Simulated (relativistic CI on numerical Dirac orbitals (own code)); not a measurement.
```
atom Re  Z=75  charge=6  electrons=69
nucleus A=187  rms_radius_fm=5.3698
hamiltonian dirac-coulomb  breit=on  qed=on  c_scale=1
orbitals kli  potential=per-configuration
slater_scale 0.8
correlation none
mixing on
configurations
  [Xe] 4f14 5d
  [Kr] 4d10 4f14 5s2 5p5 5d2
end
absorption O2,3 T=300 lorentz=1 gauss=0.3
crystal_field Td 10Dq=-22300
```

Multiplet model: relativistic Dirac–Coulomb–Breit theory, one configuration a step, Slater integrals scaled by 0.8, 300 K, Voigt broadening (Lorentzian 1 eV, Gaussian 0.3 eV full widths), computed with a radial Dirac CI code. Dichroism is for the ground state at zero temperature, magnetised by an exchange field of 10 meV on Sz.

The O₂,₃ X-ray absorption spectrum that results, with the strongest transitions as sticks:

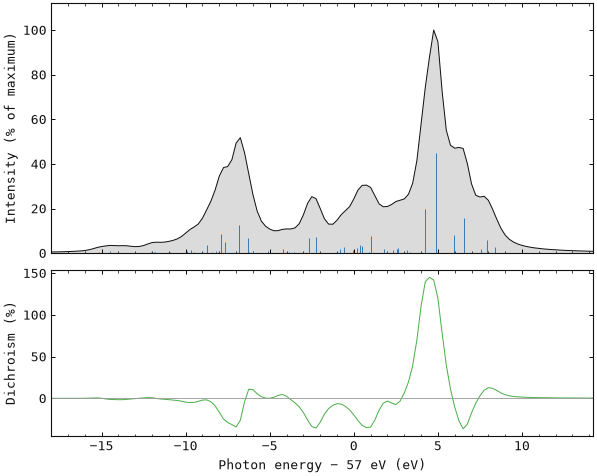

The main maxima lie at 50.2 eV (52), 54.6 eV (25), 57.7 eV (30) and 61.8 eV (100), heights in % of the largest; the centroid is at 57.4 eV. The ground state has S = 0.50. The circular dichroism (Δm = −1 less Δm = +1) is largest at 61.5 eV, 145 % of the isotropic maximum. The magnetised ground state has ⟨Lz⟩ = 0.75 and ⟨Sz⟩ = −0.48.

Caveat: free-ion energies, so absolute edge positions are off by a few eV from solids; core and valence shell share one n, so the strongest features autoionise and are far broader and can lie several eV off in experiment.
